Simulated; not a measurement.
# Diamond(111) ending in CHCl₂, face by face

A diamond(111) slab of 6 atomic planes whose upper face ends in CHCl₂ on 25 % of the surface atoms and hydrogen on the rest, and whose lower face ends in hydrogen (a = 2.522 Å in the plane for the 1 × 1 cell; the run's own cell, to which the k-points belong, is 2 × 2). Each panel weighs the states by their share in the outer region on that side and the vacuum beyond, unfolded onto the zone of the 1 × 1 surface cell. Computed with PBE (a plane-wave cutoff of 420 eV and 6 × 6 × 1 k-points). Zero is the highest filled state on the path.

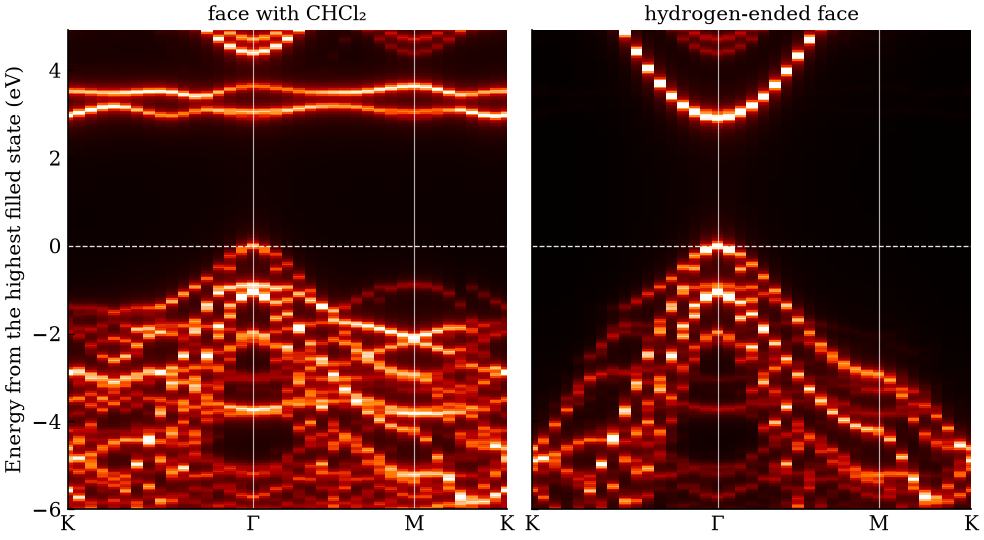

Some levels keep to one side. These, for example, have over 60 % of the weight in the outer layers of one face and under 10 % in those of the other:

| held by | point | energy (eV) | share there (%) | share at the other face (%) |
| --- | --- | --- | --- | --- |
| face with CHCl₂ | K | −2.88 | 99 | 0 |
| face with CHCl₂ | M | −2.20 | 98 | 0 |
| face with CHCl₂ | K | 2.98 | 95 | 0 |
| hydrogen-ended face | Γ | 2.91 | 82 | 6 |

The region with CHCl₂ holds two atomic planes of diamond and that of the other face three, so diamond's own bands carry less weight in the former. For comparison, half of the levels shown have more than 33 % of their weight in the outer layers with CHCl₂ and more than 26 % in those of the other face. In so thin a slab bulk bands appear as separate lines too, which reach both faces. Empty levels, the lowest ones included, can lie mostly in the vacuum beyond the atoms, which counts to the nearer face. For this picture levels are drawn 120 meV wide (full width at half height); bright means much weight. Each panel has its own colour scale. Spin–orbit coupling is left out.

Measured cost: 49 s on 8 threads of AMD EPYC 7B13 (Zen 3), shared host (SCF, states at listed k-points and DOS, PBE, H8C25Cl2, 35 atoms, k-mesh 6×6×1, cutoff 420 eV).
